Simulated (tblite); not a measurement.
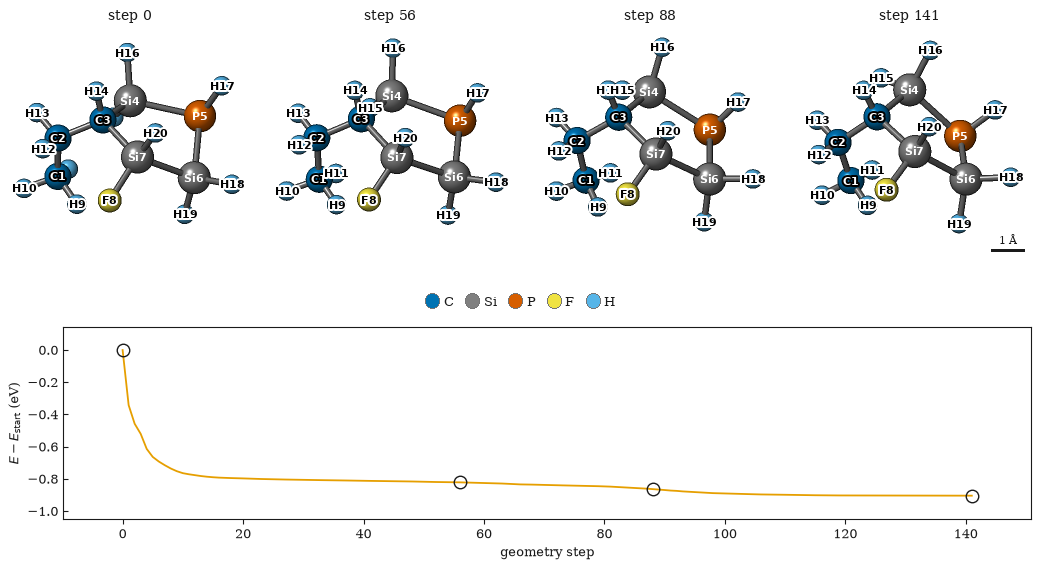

Frames of a relaxation of C₃H₁₂FPSi₃, marked on the history of the run. The picture is a ball-and-stick view, seen at a tilt.

The calculation used tblite, GFN2-xTB geometry optimisation, gas phase. 

What happens along the run?

After 141 geometry steps the energy has fallen by 0.904 eV. The largest move after the best rigid fit is that of H17, 1.44 Å. Largest moves by element: H 1.44 Å, P 1.06 Å, F 0.51 Å, C 0.43 Å, Si 0.40 Å. Some distances before and after: C3–Si4 1.817 → 1.924 Å, P5–H17 1.474 → 1.377 Å, Si6–Si7 2.227 → 2.318 Å, C3–Si7 1.840 → 1.916 Å. Bond angles that change, for instance: Si4–P5–H17 109.1° → 95.3°, Si6–Si7–H20 106.0° → 119.4°, Si6–P5–H17 104.1° → 95.5°. Among other motions, torsion angles change about C3–Si4 by about 50°, Si4–P5 by about 45°, P5–Si6 by about 30°. Cost: 2.8 s on 1 thread of Arm Neoverse N1 (shared host). From step 0 to 56: H20 moves most (0.45 Å), energy −0.821 eV. From step 56 to 88: H atoms move most (0.61 Å), energy −0.042 eV. From step 88 to 141: H17 moves most (0.51 Å), energy −0.041 eV.

```json
{"step": "0", "E − E(0), eV": "0.0000"}
{"step": "1", "E − E(0), eV": "-0.3418"}
{"step": "2", "E − E(0), eV": "-0.4574"}
{"step": "3", "E − E(0), eV": "-0.5201"}
{"step": "4", "E − E(0), eV": "-0.6135"}
{"step": "5", "E − E(0), eV": "-0.6633"}
{"step": "6", "E − E(0), eV": "-0.6917"}
{"step": "7", "E − E(0), eV": "-0.7148"}
{"step": "8", "E − E(0), eV": "-0.7353"}
{"step": "9", "E − E(0), eV": "-0.7520"}
{"step": "10", "E − E(0), eV": "-0.7642"}
{"step": "17", "E − E(0), eV": "-0.7936"}
{"step": "24", "E − E(0), eV": "-0.8011"}
{"step": "31", "E − E(0), eV": "-0.8064"}
{"step": "38", "E − E(0), eV": "-0.8104"}
{"step": "44", "E − E(0), eV": "-0.8136"}
{"step": "51", "E − E(0), eV": "-0.8184"}
{"step": "58", "E − E(0), eV": "-0.8235"}
{"step": "65", "E − E(0), eV": "-0.8321"}
{"step": "72", "E − E(0), eV": "-0.8390"}
{"step": "79", "E − E(0), eV": "-0.8451"}
{"step": "86", "E − E(0), eV": "-0.8582"}
{"step": "93", "E − E(0), eV": "-0.8774"}
{"step": "100", "E − E(0), eV": "-0.8903"}
{"step": "107", "E − E(0), eV": "-0.8967"}
{"step": "113", "E − E(0), eV": "-0.9001"}
{"step": "120", "E − E(0), eV": "-0.9026"}
{"step": "127", "E − E(0), eV": "-0.9033"}
{"step": "134", "E − E(0), eV": "-0.9037"}
{"step": "141", "E − E(0), eV": "-0.9039"}
```
